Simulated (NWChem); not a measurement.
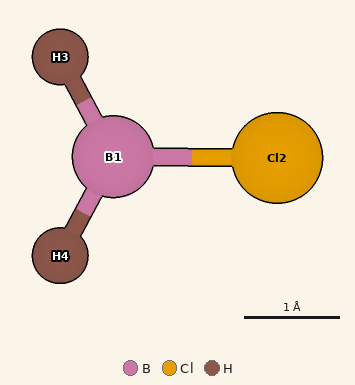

**Figure 1.** The input geometry (ball-and-stick view, seen at a tilt; atoms are numbered from 1 in the order of the input). Bond lengths as drawn: B–Cl 1.73 Å and B–H 1.19 Å.

# Energy and gradient calculation of BH2Cl (part 1 of 2)

- system: BH2Cl
- method: BLYP/plane waves, RKS, core potentials default pseudopotentials (NWChem 7.3.0)

The geometry comes from this level: PBE0-D4/def2-TZVP.

## Log
```
Northwest Computational Chemistry Package (NWChem) 7.3.0
             --------------------------------------------------------

           Job information
           ---------------

    nwchem branch   = 7.3.0
    use scalapack   = T
    input           = bclh2.nw
    prefix          = bclh2.
    data base       = ./bclh2.db
    status          = startup
    nproc           =        1

           Memory information
           ------------------

    heap     =     72089594 doubles =      550.0 Mbytes
    stack    =     72089599 doubles =      550.0 Mbytes
    global   =    144179200 doubles =     1100.0 Mbytes (distinct from heap & stack)
    total    =    288358393 doubles =     2200.0 Mbytes
    verify   = yes
    hardfail = no

           Directory information
           ---------------------

  0 permanent = .
  0 scratch   = .

                                NWChem Input Module
                                -------------------

                                  BClH2 gradient
                                  --------------

 Scaling coordinates for geometry "geometry" by  1.889725989
 (inverse scale =  0.529177249)

                             Geometry "geometry" -> ""
                             -------------------------

 Output coordinates in angstroms (scale by  1.889725989 to convert to a.u.)

  No.       Tag          Charge          X              Y              Z
 ---- ---------------- ---------- -------------- -------------- --------------
    1 B                    5.0000    -1.00956250     0.28412917    -0.54270417
    2 Cl                  17.0000     0.47213750    -0.13287083     0.25379583
    3 H                    1.0000    -1.99906250    -0.29707083    -0.22700417
    4 H                    1.0000    -0.97946250     1.13522917    -1.37400417

      Atomic Mass
      -----------

      B                 11.009310
      Cl                34.968850
      H                  1.007825

 Effective nuclear repulsion energy (a.u.)      37.7830187188

            Nuclear Dipole moment (a.u.)
            ----------------------------
        X                 Y               Z
 ---------------- ---------------- ----------------
    -0.0000000000    -0.0000000000    -0.0000000000

            XYZ format geometry
            -------------------
     4
 geometry
 B                    -1.00956250     0.28412917    -0.54270417
 Cl                    0.47213750    -0.13287083     0.25379583
 H                    -1.99906250    -0.29707083    -0.22700417
 H                    -0.97946250     1.13522917    -1.37400417

 ==============================================================================
                                internuclear distances
 ------------------------------------------------------------------------------
       center one      |      center two      | atomic units |  angstroms
 ------------------------------------------------------------------------------
    2 Cl               |   1 B                |     3.27514  |     1.73313
    3 H                |   1 B                |     2.24915  |     1.19020
    4 H                |   1 B                |     2.24896  |     1.19010
 ------------------------------------------------------------------------------
                         number of included internuclear distances:          3
 ==============================================================================

 ==============================================================================
                                 internuclear angles
 ------------------------------------------------------------------------------
        center 1       |       center 2       |       center 3       |  degrees
 ------------------------------------------------------------------------------
    2 Cl               |   1 B                |   3 H                |   118.12
    2 Cl               |   1 B                |   4 H                |   118.13
    3 H                |   1 B                |   4 H                |   123.75
 ------------------------------------------------------------------------------
                            number of included internuclear angles:          3
 ==============================================================================

          ****************************************************
          *                                                  *
          *               NWPW PSPW Calculation              *
          *                                                  *
          * [ (Grassmann/Stiefel manifold implementation)  ] *
          *                                                  *
          *      [ NorthWest Chemistry implementation ]      *
          *                                                  *
          *            version #5.10   06/12/02              *
          *                                                  *
          *    and was based upon algorithms and code        *
          *                                                  *
          ****************************************************
          ================ input data ========================
  NWCHEM_NWPW_LIBRARY set to: <[file]
 Generating 1d pseudopotential for B

 Generated formatted_filename: ./B.vpp
  NWCHEM_NWPW_LIBRARY set to: <[file]
 Generating 1d pseudopotential for Cl

 Generated formatted_filename: ./Cl.vpp
  NWCHEM_NWPW_LIBRARY set to: <[file]
 Generating 1d pseudopotential for H

 Generated formatted_filename: ./H.vpp
 random planewave guess, initial psi:bclh2.movecs
 -   spin, nalpha, nbeta:                    1                    6                    0

 input psi filename:./bclh2.movecs

 Warning - K.S. orbitals are not orthonormal. Applying Gram-Schmidt orthonormalization.
         - exact norm=0.600000E+01 norm=0.404315E+01 corrected norm=0.600000E+01 (error=0.195685E+01)

 number of processors used:         1
 processor grid           :   1 x   1
 parallel mapping         :2d-hilbert
 parallel mapping         :  balanced
 number of threads        :         1
 parallel io              :       off

 options:
      boundary conditions  = periodic    (version3)
      electron spin        = restricted
      exchange-correlation = BLYP (White and Bird) parameterization

 elements involved in the cluster:
      1: B   valence charge:  3.0000  lmax=  2
             comment    : Hamann pseudopotential
             pseudpotential type            :   0
             highest angular component      :   2
             local potential used           :   2
             number of non-local projections:   4
             cutoff =   1.100   0.900   1.100

      2: Cl  valence charge:  7.0000  lmax=  2
             comment    : Troullier-Martins pseudopotential
             pseudpotential type            :   0
             highest angular component      :   2
             local potential used           :   2
             number of non-local projections:   4
             semicore corrections included  :  1.300 (radius)  0.277 (charge)
             cutoff =   1.340   1.450   1.450

      3: H   valence charge:  1.0000  lmax=  1
             pseudpotential type            :   0
             highest angular component      :   1
             local potential used           :   1
             number of non-local projections:   1
             cutoff =   0.800   0.800

 total charge:   0.000

 atomic composition:
     B   :    1     Cl  :    1     H   :    2

 number of electrons: spin up=     6 (   6 per task)  down=     6 (   6 per task) (Fourier space)
 number of orbitals : spin up=     6 (   6 per task)  down=     6 (   6 per task) (Fourier space)

 supercell:
      cell_name:  cell_default
      lattice:    a1=<  15.000   0.000   0.000 >
                  a2=<   0.000  15.000   0.000 >
                  a3=<   0.000   0.000  15.000 >
      reciprocal: b1=<   0.419   0.000   0.000 >
                  b2=<   0.000   0.419   0.000 >
                  b3=<   0.000   0.000   0.419 >
      lattice:    a=      15.000 b=     15.000 c=      15.000
                  alpha=  90.000 beta=  90.000 gamma=  90.000
                  omega=      3375.0

      density cutoff= 15.000  fft= 28x 28x 28(     4658 waves     4658 per task)
      wavefnc cutoff=  7.500  fft= 28x 28x 28(     1644 waves     1644 per task)
      Ewald summation: cut radius=    4.77  and  1
                       Madelung Wigner-Seitz=    1.76011888 (alpha=    2.83729748 rs= 9.30525736)

 technical parameters:
      time step=      5.80     fictitious mass=  400000.0
      tolerance=0.100E-06 (energy)   0.100E-06 (density)
      maximum iterations =      1000 (   10 inner    100 outer )

 Kohn-Sham scf parameters:
      Kohn-Sham algorithm  = conjugate gradient
      Kohn-Sham iterations =   5 (  1 outer)
      SCF algorithm        = Anderson density mixing
      SCF mixing type      = density
      SCF mixing parameter = 0.2500
      Kerker damping       = 0.0000

== Energy Calculation ==

          ======== Kohn-Sham scf iteration (density) =========
    iter.           Energy         DeltaE       DeltaRho        DeltaV
    ---------------------------------------------------------------------
       1  -0.95209702361E+01   -0.11974E+02    0.66507E-01    0.26603E+00
       2  -0.12659827252E+02   -0.31389E+01    0.88492E-01    0.35397E+00
       3  -0.15733364986E+02   -0.30735E+01    0.29851E-01    0.31837E+00
       4  -0.17481498529E+02   -0.17481E+01    0.61565E-01    0.20177E+00
       5  -0.18378588940E+02   -0.89709E+00    0.85348E-01    0.86736E-01
       6  -0.18900267093E+02   -0.52168E+00    0.84521E-02    0.21149E-01
       7  -0.18949243646E+02   -0.48977E-01    0.11469E-01    0.11133E-01
       8  -0.18960173459E+02   -0.10930E-01    0.41940E-02    0.33802E-02
       9  -0.18962496664E+02   -0.23232E-02    0.77085E-03    0.80298E-03
      10  -0.18964401149E+02   -0.19045E-02    0.11245E-03    0.22808E-03
      11  -0.18964824365E+02   -0.42322E-03    0.80259E-04    0.84835E-04
      12  -0.18964875141E+02   -0.50776E-04    0.18524E-04    0.27576E-04
      13  -0.18964938288E+02   -0.63147E-04    0.66656E-05    0.75471E-05
      14  -0.18964966953E+02   -0.28665E-04    0.57837E-06    0.14942E-05
      15  -0.18964971765E+02   -0.48118E-05    0.43567E-06    0.46104E-06
      16  -0.18964973371E+02   -0.16065E-05    0.78848E-07    0.85616E-07
      17  -0.18964973959E+02   -0.58830E-06    0.35528E-07    0.22347E-07
      18  -0.18964974232E+02   -0.27308E-06    0.34712E-08    0.94761E-08
      19  -0.18964974262E+02   -0.29598E-07    0.60240E-08    0.46162E-08
  *** tolerance ok. iteration terminated

==  Summary Of Results  ==

 number of electrons: spin up=    6.00000  down=    6.00000 (real space)

 total     energy    :  -0.1896497426E+02 (   -0.47412E+01/ion)
 total orbital energy:  -0.4757655359E+01 (   -0.79294E+00/electron)
 hartree   energy    :   0.1443433317E+02 (    0.24057E+01/electron)
 exc-corr  energy    :  -0.4714038847E+01 (   -0.78567E+00/electron)
 ion-ion   energy    :  -0.9827834039E+00 (   -0.24570E+00/ion)

 kinetic (planewave) :   0.8163652473E+01 (    0.13606E+01/electron)
 V_local (planewave) :  -0.3946552451E+02 (   -0.65776E+01/electron)
 V_nl    (planewave) :   0.3599386855E+01 (    0.59990E+00/electron)
 V_Coul  (planewave) :   0.2886866633E+02 (    0.48114E+01/electron)
 V_xc.   (planewave) :  -0.5923836514E+01 (   -0.98731E+00/electron)
 Virial Coefficient  :  -0.1582785141E+01

 orbital energies:
    -0.2391069E+00 (  -6.506eV)
    -0.2951148E+00 (  -8.031eV)
    -0.3320377E+00 (  -9.035eV)
    -0.3338601E+00 (  -9.085eV)
    -0.4448118E+00 ( -12.104eV)
    -0.7338964E+00 ( -19.970eV)

 Total PSPW energy     :  -0.1896497426E+02

=== Spin Contamination ===

 <Sexact^2> =    0.0000000000000000
 <S^2>      =    0.0000000000000000

== Center of Charge ==
```

Time and hardware: the NWChem run behind this (4 atoms in its input) took 3.6 s of wall time on one thread of AMD EPYC 9B45 (Zen 5). Launch command: `nwchem bclh2.nw > bclh2.out`. The host was shared with other jobs.
